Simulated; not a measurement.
**Run report: CHF$_{2}$NSi, molecular dynamics (part 1 of 3)**

CHF$_{2}$NSi, computed with RKS B3LYP-D4/cc-pVDZ.

It belongs to a series of runs on one base structure; here: dynamics from the highest image of the converged band.

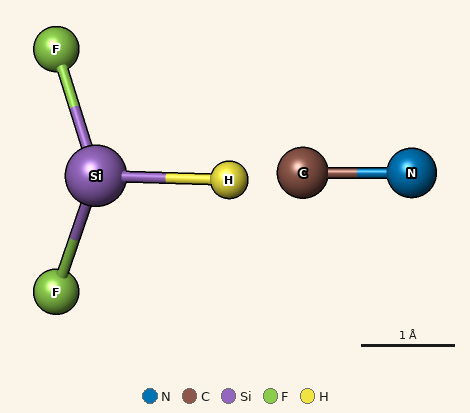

Fig. 1: The structure as given in the input (ball-and-stick view, seen on its broad side).

**Input file**
```yaml
crystal:
  periodic: [false, false, false]
  atoms:
    - { symbol: "N", position_ang: [0.248167, -2.066373, 1.141601] }
    - { symbol: C, position_ang: [0.127858, -1.114436, 0.463114] }
    - { symbol: Si, position_ang: [-0.102393, 1.047415, -0.253562] }
    - { symbol: F, position_ang: [-1.43298, 0.821899, -1.177744] }
    - { symbol: F, position_ang: [1.171501, 1.067036, -1.279381] }
    - { symbol: H, position_ang: [0.029947, 0.18036, 1.059771] }
basis:
  gaussian: { orbitals: cc-pVDZ }
hamiltonian:
  xc: b3lyp
  dispersion: d4
md:
  timestep: 0.5
  n_steps: 200
  ensemble: nve
  temperature: 100.0
  initial_velocities: maxwell_boltzmann
  seed: 7505
```

Launch command:
```bash
dft run input.yaml --threads 1 --pin off --max-ram 2048MiB --backend cpu --events-out ev --progress --plain --runs-dir out
```

**What the program printed**
```
Engine: dft, aarch64-unknown-linux-gnu
Functional definition: B3LYP
  parameter a0 = 0.2
  parameter ax = 0.72
  parameter ac = 0.81
  exchange = (1 - a0 - ax)*slater_x + ax*b88_x + a0*exact_x
  correlation = (1 - ac)*vwn_rpa_c + ac*lyp_c
835 factors; integrals over basis functions are off by at most 3.8e-4 eV
mean field evaluation 1: about -15846.1645 eV, gradient 5.8e1 eV
mean field evaluation 2: about -15780.3205 eV, gradient 1.6e2 eV
mean field evaluation 4: about -15853.0105 eV, gradient 2.3e1 eV
mean field evaluation 8: about -15854.0361 eV, gradient 4.5e-1 eV
mean field evaluation 16: about -15854.0786 eV, gradient 1.6e-4 eV
mean field -15854.07855766 eV, -582.6266407137 hartree, gradient 1.6e-5 eV, S^2 0.000000; 0 other end points of the search recorded, 0 dependent functions left out
the calculation of the forces begins
reference -15854.07875136 eV, -582.6266478319 hartree; 23, 23 occupied and 56, 56 virtual orbitals, 835 factors
md step     0: t =     0.00 fs  T =   100.0 K  F+E_penalty+E_count = -15854.26634731 eV  E_kin = 0.051704 eV  conserved = -15854.21464331 eV  (30 SCF iters)
these checks for a lower state are left out or cut short: starts, cluster_reference, orbital_swaps, neighbouring_geometries, increment
835 factors; integrals over basis functions are off by at most 3.9e-4 eV
mean field -15854.07815221 eV, -582.6266258137 hartree, gradient 1.1e-5 eV, S^2 0.000000; 0 other end points of the search recorded, 0 dependent functions left out
the calculation of the forces begins
reference -15854.07834595 eV, -582.6266329335 hartree; 23, 23 occupied and 56, 56 virtual orbitals, 835 factors
md step     1: t =     0.50 fs  T =    99.3 K  F+E_penalty+E_count = -15854.26600245 eV  E_kin = 0.051362 eV  conserved = -15854.21464035 eV  (27 SCF iters)
[... from here on the SCF iterations and repeated set-up lines of each step are left out, up to the last step ...]
md step     2: t =     1.00 fs  T =    97.5 K  F+E_penalty+E_count = -15854.26506584 eV  E_kin = 0.050433 eV  conserved = -15854.21463288 eV  (26 SCF iters)
md step     3: t =     1.50 fs  T =    94.8 K  F+E_penalty+E_count = -15854.26365377 eV  E_kin = 0.049032 eV  conserved = -15854.21462201 eV  (26 SCF iters)
md step     4: t =     2.00 fs  T =    91.5 K  F+E_penalty+E_count = -15854.26193687 eV  E_kin = 0.047327 eV  conserved = -15854.21460938 eV  (26 SCF iters)
md step     5: t =     2.50 fs  T =    88.0 K  F+E_penalty+E_count = -15854.26011539 eV  E_kin = 0.045519 eV  conserved = -15854.21459653 eV  (25 SCF iters)
md step     6: t =     3.00 fs  T =    84.7 K  F+E_penalty+E_count = -15854.25839238 eV  E_kin = 0.043807 eV  conserved = -15854.21458522 eV  (26 SCF iters)
md step     7: t =     3.50 fs  T =    81.9 K  F+E_penalty+E_count = -15854.25694675 eV  E_kin = 0.042370 eV  conserved = -15854.21457682 eV  (25 SCF iters)
md step     8: t =     4.00 fs  T =    80.0 K  F+E_penalty+E_count = -15854.25591189 eV  E_kin = 0.041340 eV  conserved = -15854.21457219 eV  (25 SCF iters)
md step     9: t =     4.50 fs  T =    78.9 K  F+E_penalty+E_count = -15854.25536183 eV  E_kin = 0.040790 eV  conserved = -15854.21457159 eV  (25 SCF iters)
md step    10: t =     5.00 fs  T =    78.8 K  F+E_penalty+E_count = -15854.25530705 eV  E_kin = 0.040732 eV  conserved = -15854.21457472 eV  (26 SCF iters)
md step    11: t =     5.50 fs  T =    79.5 K  F+E_penalty+E_count = -15854.25569950 eV  E_kin = 0.041119 eV  conserved = -15854.21458066 eV  (25 SCF iters)
md step    12: t =     6.00 fs  T =    81.0 K  F+E_penalty+E_count = -15854.25644611 eV  E_kin = 0.041858 eV  conserved = -15854.21458828 eV  (26 SCF iters)
md step    13: t =     6.50 fs  T =    82.8 K  F+E_penalty+E_count = -15854.25742755 eV  E_kin = 0.042831 eV  conserved = -15854.21459620 eV  (25 SCF iters)
md step    14: t =     7.00 fs  T =    84.9 K  F+E_penalty+E_count = -15854.25851974 eV  E_kin = 0.043917 eV  conserved = -15854.21460298 eV  (26 SCF iters)
md step    15: t =     7.50 fs  T =    87.0 K  F+E_penalty+E_count = -15854.25961567 eV  E_kin = 0.045008 eV  conserved = -15854.21460770 eV  (26 SCF iters)
md step    16: t =     8.00 fs  T =    89.0 K  F+E_penalty+E_count = -15854.26064338 eV  E_kin = 0.046034 eV  conserved = -15854.21460934 eV  (26 SCF iters)
md step    17: t =     8.50 fs  T =    90.9 K  F+E_penalty+E_count = -15854.26158091 eV  E_kin = 0.046974 eV  conserved = -15854.21460731 eV  (27 SCF iters)
md step    18: t =     9.00 fs  T =    92.6 K  F+E_penalty+E_count = -15854.26246565 eV  E_kin = 0.047864 eV  conserved = -15854.21460129 eV  (27 SCF iters)
md step    19: t =     9.50 fs  T =    94.4 K  F+E_penalty+E_count = -15854.26339897 eV  E_kin = 0.048808 eV  conserved = -15854.21459133 eV  (26 SCF iters)
md step    20: t =    10.00 fs  T =    96.6 K  F+E_penalty+E_count = -15854.26454597 eV  E_kin = 0.049968 eV  conserved = -15854.21457760 eV  (27 SCF iters)
md step    21: t =    10.50 fs  T =    99.7 K  F+E_penalty+E_count = -15854.26613181 eV  E_kin = 0.051571 eV  conserved = -15854.21456048 eV  (27 SCF iters)
md step    22: t =    11.00 fs  T =   104.2 K  F+E_penalty+E_count = -15854.26843526 eV  E_kin = 0.053895 eV  conserved = -15854.21454045 eV  (30 SCF iters)
md step    23: t =    11.50 fs  T =   110.8 K  F+E_penalty+E_count = -15854.27178076 eV  E_kin = 0.057263 eV  conserved = -15854.21451797 eV  (27 SCF iters)
md step    24: t =    12.00 fs  T =   120.0 K  F+E_penalty+E_count = -15854.27653035 eV  E_kin = 0.062037 eV  conserved = -15854.21449333 eV  (27 SCF iters)
md step    25: t =    12.50 fs  T =   132.7 K  F+E_penalty+E_count = -15854.28307797 eV  E_kin = 0.068611 eV  conserved = -15854.21446698 eV  (28 SCF iters)
md step    26: t =    13.00 fs  T =   149.7 K  F+E_penalty+E_count = -15854.29184605 eV  E_kin = 0.077407 eV  conserved = -15854.21443870 eV  (28 SCF iters)
md step    27: t =    13.50 fs  T =   171.9 K  F+E_penalty+E_count = -15854.30328859 eV  E_kin = 0.088881 eV  conserved = -15854.21440806 eV  (27 SCF iters)
md step    28: t =    14.00 fs  T =   200.2 K  F+E_penalty+E_count = -15854.31790030 eV  E_kin = 0.103526 eV  conserved = -15854.21437422 eV  (28 SCF iters)
md step    29: t =    14.50 fs  T =   235.8 K  F+E_penalty+E_count = -15854.33623282 eV  E_kin = 0.121897 eV  conserved = -15854.21433596 eV  (34 SCF iters)
md step    30: t =    15.00 fs  T =   279.7 K  F+E_penalty+E_count = -15854.35891773 eV  E_kin = 0.144626 eV  conserved = -15854.21429177 eV  (34 SCF iters)
md step    31: t =    15.50 fs  T =   333.5 K  F+E_penalty+E_count = -15854.38669502 eV  E_kin = 0.172455 eV  conserved = -15854.21423993 eV  (34 SCF iters)
md step    32: t =    16.00 fs  T =   398.9 K  F+E_penalty+E_count = -15854.42044349 eV  E_kin = 0.206266 eV  conserved = -15854.21417778 eV  (34 SCF iters, 3 dispersion substeps)
md step    33: t =    16.50 fs  T =   477.9 K  F+E_penalty+E_count = -15854.46120906 eV  E_kin = 0.247102 eV  conserved = -15854.21410695 eV  (34 SCF iters, 3 dispersion substeps)
md step    34: t =    17.00 fs  T =   572.8 K  F+E_penalty+E_count = -15854.51021497 eV  E_kin = 0.296185 eV  conserved = -15854.21402986 eV  (35 SCF iters, 3 dispersion substeps)
md step    35: t =    17.50 fs  T =   686.4 K  F+E_penalty+E_count = -15854.56884325 eV  E_kin = 0.354893 eV  conserved = -15854.21395073 eV  (34 SCF iters, 3 dispersion substeps)
md step    36: t =    18.00 fs  T =   821.4 K  F+E_penalty+E_count = -15854.63857864 eV  E_kin = 0.424702 eV  conserved = -15854.21387664 eV  (33 SCF iters, 3 dispersion substeps)
md step    37: t =    18.50 fs  T =   980.8 K  F+E_penalty+E_count = -15854.72090925 eV  E_kin = 0.507092 eV  conserved = -15854.21381736 eV  (32 SCF iters, 3 dispersion substeps)
md step    38: t =    19.00 fs  T =  1167.0 K  F+E_penalty+E_count = -15854.81718682 eV  E_kin = 0.603402 eV  conserved = -15854.21378515 eV  (33 SCF iters, 3 dispersion substeps)
md step    39: t =    19.50 fs  T =  1382.2 K  F+E_penalty+E_count = -15854.92845139 eV  E_kin = 0.714657 eV  conserved = -15854.21379434 eV  (32 SCF iters, 3 dispersion substeps)
md step    40: t =    20.00 fs  T =  1627.3 K  F+E_penalty+E_count = -15855.05522856 eV  E_kin = 0.841369 eV  conserved = -15854.21385999 eV  (32 SCF iters, 3 dispersion substeps)
md step    41: t =    20.50 fs  T =  1901.8 K  F+E_penalty+E_count = -15855.19731592 eV  E_kin = 0.983320 eV  conserved = -15854.21399621 eV  (32 SCF iters, 3 dispersion substeps)
md step    42: t =    21.00 fs  T =  2203.6 K  F+E_penalty+E_count = -15855.35358462 eV  E_kin = 1.139372 eV  conserved = -15854.21421213 eV  (31 SCF iters, 3 dispersion substeps)
md step    43: t =    21.50 fs  T =  2528.5 K  F+E_penalty+E_count = -15855.52184395 eV  E_kin = 1.307336 eV  conserved = -15854.21450792 eV  (32 SCF iters, 3 dispersion substeps)
md step    44: t =    22.00 fs  T =  2870.1 K  F+E_penalty+E_count = -15855.69882408 eV  E_kin = 1.483952 eV  conserved = -15854.21487240 eV  (32 SCF iters, 3 dispersion substeps)
md step    45: t =    22.50 fs  T =  3220.3 K  F+E_penalty+E_count = -15855.88031438 eV  E_kin = 1.665032 eV  conserved = -15854.21528281 eV  (32 SCF iters, 3 dispersion substeps)
md step    46: t =    23.00 fs  T =  3569.9 K  F+E_penalty+E_count = -15856.06146349 eV  E_kin = 1.845757 eV  conserved = -15854.21570678 eV  (32 SCF iters, 3 dispersion substeps)
md step    47: t =    23.50 fs  T =  3909.0 K  F+E_penalty+E_count = -15856.23720526 eV  E_kin = 2.021093 eV  conserved = -15854.21611184 eV  (32 SCF iters, 3 dispersion substeps)
md step    48: t =    24.00 fs  T =  4228.4 K  F+E_penalty+E_count = -15856.40270491 eV  E_kin = 2.186235 eV  conserved = -15854.21647028 eV  (32 SCF iters, 3 dispersion substeps)
md step    49: t =    24.50 fs  T =  4519.9 K  F+E_penalty+E_count = -15856.55374472 eV  E_kin = 2.336983 eV  conserved = -15854.21676191 eV  (32 SCF iters, 3 dispersion substeps)
md step    50: t =    25.00 fs  T =  4777.3 K  F+E_penalty+E_count = -15856.68700748 eV  E_kin = 2.470033 eV  conserved = -15854.21697480 eV  (32 SCF iters, 3 dispersion substeps)
md step    51: t =    25.50 fs  T =  4996.0 K  F+E_penalty+E_count = -15856.80022819 eV  E_kin = 2.583119 eV  conserved = -15854.21710951 eV  (32 SCF iters, 3 dispersion substeps)
md step    52: t =    26.00 fs  T =  5173.7 K  F+E_penalty+E_count = -15856.89219880 eV  E_kin = 2.675028 eV  conserved = -15854.21717063 eV  (32 SCF iters, 3 dispersion substeps)
md step    53: t =    26.50 fs  T =  5310.1 K  F+E_penalty+E_count = -15856.96268716 eV  E_kin = 2.745518 eV  conserved = -15854.21716928 eV  (32 SCF iters, 3 dispersion substeps)
md step    54: t =    27.00 fs  T =  5406.1 K  F+E_penalty+E_count = -15857.01227641 eV  E_kin = 2.795157 eV  conserved = -15854.21711991 eV  (32 SCF iters, 3 dispersion substeps)
md step    55: t =    27.50 fs  T =  5464.0 K  F+E_penalty+E_count = -15857.04215773 eV  E_kin = 2.825121 eV  conserved = -15854.21703710 eV  (32 SCF iters, 3 dispersion substeps)
md step    56: t =    28.00 fs  T =  5487.0 K  F+E_penalty+E_count = -15857.05391746 eV  E_kin = 2.836983 eV  conserved = -15854.21693430 eV  (32 SCF iters, 3 dispersion substeps)
md step    57: t =    28.50 fs  T =  5478.3 K  F+E_penalty+E_count = -15857.04933403 eV  E_kin = 2.832510 eV  conserved = -15854.21682409 eV  (32 SCF iters, 3 dispersion substeps)
md step    58: t =    29.00 fs  T =  5441.5 K  F+E_penalty+E_count = -15857.03019250 eV  E_kin = 2.813478 eV  conserved = -15854.21671493 eV  (32 SCF iters, 3 dispersion substeps)
md step    59: t =    29.50 fs  T =  5379.8 K  F+E_penalty+E_count = -15856.99815976 eV  E_kin = 2.781549 eV  conserved = -15854.21661054 eV  (32 SCF iters, 3 dispersion substeps)
md step    60: t =    30.00 fs  T =  5296.0 K  F+E_penalty+E_count = -15856.95474364 eV  E_kin = 2.738232 eV  conserved = -15854.21651208 eV  (32 SCF iters, 3 dispersion substeps)
md step    61: t =    30.50 fs  T =  5192.8 K  F+E_penalty+E_count = -15856.90130765 eV  E_kin = 2.684887 eV  conserved = -15854.21642029 eV  (32 SCF iters, 3 dispersion substeps)
md step    62: t =    31.00 fs  T =  5072.6 K  F+E_penalty+E_count = -15856.83909321 eV  E_kin = 2.622755 eV  conserved = -15854.21633792 eV  (28 SCF iters, 3 dispersion substeps)
md step    63: t =    31.50 fs  T =  4937.6 K  F+E_penalty+E_count = -15856.76921003 eV  E_kin = 2.552943 eV  conserved = -15854.21626691 eV  (31 SCF iters, 3 dispersion substeps)
md step    64: t =    32.00 fs  T =  4789.6 K  F+E_penalty+E_count = -15856.69260970 eV  E_kin = 2.476401 eV  conserved = -15854.21620822 eV  (31 SCF iters, 3 dispersion substeps)
md step    65: t =    32.50 fs  T =  4630.0 K  F+E_penalty+E_count = -15856.61006243 eV  E_kin = 2.393900 eV  conserved = -15854.21616226 eV  (31 SCF iters, 3 dispersion substeps)
md step    66: t =    33.00 fs  T =  4460.0 K  F+E_penalty+E_count = -15856.52214803 eV  E_kin = 2.306021 eV  conserved = -15854.21612716 eV  (31 SCF iters, 3 dispersion substeps)
md step    67: t =    33.50 fs  T =  4280.5 K  F+E_penalty+E_count = -15856.42927730 eV  E_kin = 2.213173 eV  conserved = -15854.21610380 eV  (31 SCF iters, 3 dispersion substeps)
md step    68: t =    34.00 fs  T =  4091.8 K  F+E_penalty+E_count = -15856.33172580 eV  E_kin = 2.115637 eV  conserved = -15854.21608916 eV  (31 SCF iters, 3 dispersion substeps)
md step    69: t =    34.50 fs  T =  3894.5 K  F+E_penalty+E_count = -15856.22969274 eV  E_kin = 2.013610 eV  conserved = -15854.21608258 eV  (31 SCF iters, 3 dispersion substeps)
md step    70: t =    35.00 fs  T =  3688.8 K  F+E_penalty+E_count = -15856.12331968 eV  E_kin = 1.907236 eV  conserved = -15854.21608356 eV  (31 SCF iters, 3 dispersion substeps)
md step    71: t =    35.50 fs  T =  3474.7 K  F+E_penalty+E_count = -15856.01263964 eV  E_kin = 1.796545 eV  conserved = -15854.21609476 eV  (31 SCF iters, 3 dispersion substeps)
md step    72: t =    36.00 fs  T =  3251.9 K  F+E_penalty+E_count = -15855.89747521 eV  E_kin = 1.681357 eV  conserved = -15854.21611815 eV  (31 SCF iters, 3 dispersion substeps)
md step    73: t =    36.50 fs  T =  3019.6 K  F+E_penalty+E_count = -15855.77740808 eV  E_kin = 1.561256 eV  conserved = -15854.21615226 eV  (32 SCF iters, 3 dispersion substeps)
md step    74: t =    37.00 fs  T =  2776.8 K  F+E_penalty+E_count = -15855.65188863 eV  E_kin = 1.435696 eV  conserved = -15854.21619256 eV  (32 SCF iters, 3 dispersion substeps)
md step    75: t =    37.50 fs  T =  2522.4 K  F+E_penalty+E_count = -15855.52043959 eV  E_kin = 1.304207 eV  conserved = -15854.21623213 eV  (32 SCF iters, 3 dispersion substeps)
md step    76: t =    38.00 fs  T =  2256.3 K  F+E_penalty+E_count = -15855.38285696 eV  E_kin = 1.166599 eV  conserved = -15854.21625767 eV  (32 SCF iters, 3 dispersion substeps)
md step    77: t =    38.50 fs  T =  1978.9 K  F+E_penalty+E_count = -15855.23940097 eV  E_kin = 1.023161 eV  conserved = -15854.21623976 eV  (33 SCF iters, 3 dispersion substeps)
md step    78: t =    39.00 fs  T =  1692.5 K  F+E_penalty+E_count = -15855.09119829 eV  E_kin = 0.875075 eV  conserved = -15854.21612307 eV  (33 SCF iters, 3 dispersion substeps)
md step    79: t =    39.50 fs  T =  1402.7 K  F+E_penalty+E_count = -15854.94110113 eV  E_kin = 0.725275 eV  conserved = -15854.21582630 eV  (33 SCF iters, 3 dispersion substeps)
md step    80: t =    40.00 fs  T =  1121.2 K  F+E_penalty+E_count = -15854.79495591 eV  E_kin = 0.579694 eV  conserved = -15854.21526225 eV  (28 SCF iters, 3 dispersion substeps)
md step    81: t =    40.50 fs  T =   867.4 K  F+E_penalty+E_count = -15854.66286982 eV  E_kin = 0.448484 eV  conserved = -15854.21438627 eV  (33 SCF iters, 3 dispersion substeps)
md step    82: t =    41.00 fs  T =   670.0 K  F+E_penalty+E_count = -15854.55969553 eV  E_kin = 0.346429 eV  conserved = -15854.21326607 eV  (33 SCF iters, 3 dispersion substeps)
md step    83: t =    41.50 fs  T =   564.0 K  F+E_penalty+E_count = -15854.50372142 eV  E_kin = 0.291586 eV  conserved = -15854.21213536 eV  (33 SCF iters, 3 dispersion substeps)
md step    84: t =    42.00 fs  T =   583.2 K  F+E_penalty+E_count = -15854.51288440 eV  E_kin = 0.301517 eV  conserved = -15854.21136768 eV  (33 SCF iters, 3 dispersion substeps)
md step    85: t =    42.50 fs  T =   749.9 K  F+E_penalty+E_count = -15854.59905924 eV  E_kin = 0.387729 eV  conserved = -15854.21132976 eV  (33 SCF iters, 3 dispersion substeps)
md step    86: t =    43.00 fs  T =  1064.8 K  F+E_penalty+E_count = -15854.76270061 eV  E_kin = 0.550530 eV  conserved = -15854.21217040 eV  (33 SCF iters, 3 dispersion substeps)
md step    87: t =    43.50 fs  T =  1503.1 K  F+E_penalty+E_count = -15854.99085795 eV  E_kin = 0.777152 eV  conserved = -15854.21370596 eV  (33 SCF iters, 3 dispersion substeps)
md step    88: t =    44.00 fs  T =  2020.3 K  F+E_penalty+E_count = -15855.26008324 eV  E_kin = 1.044575 eV  conserved = -15854.21550787 eV  (33 SCF iters, 3 dispersion substeps)
md step    89: t =    44.50 fs  T =  2564.1 K  F+E_penalty+E_count = -15855.54286330 eV  E_kin = 1.325735 eV  conserved = -15854.21712853 eV  (33 SCF iters, 3 dispersion substeps)
md step    90: t =    45.00 fs  T =  3086.9 K  F+E_penalty+E_count = -15855.81433475 eV  E_kin = 1.596053 eV  conserved = -15854.21828143 eV  (33 SCF iters, 3 dispersion substeps)
```

Cost: the B3LYP-D4/cc-pVDZ dynamics run behind this (6 atoms in its input) needed 9.7 min (wall time) on one thread of Arm Neoverse V1, with a peak memory of 0.14 GiB. The host was shared with other jobs. The program was a development build.
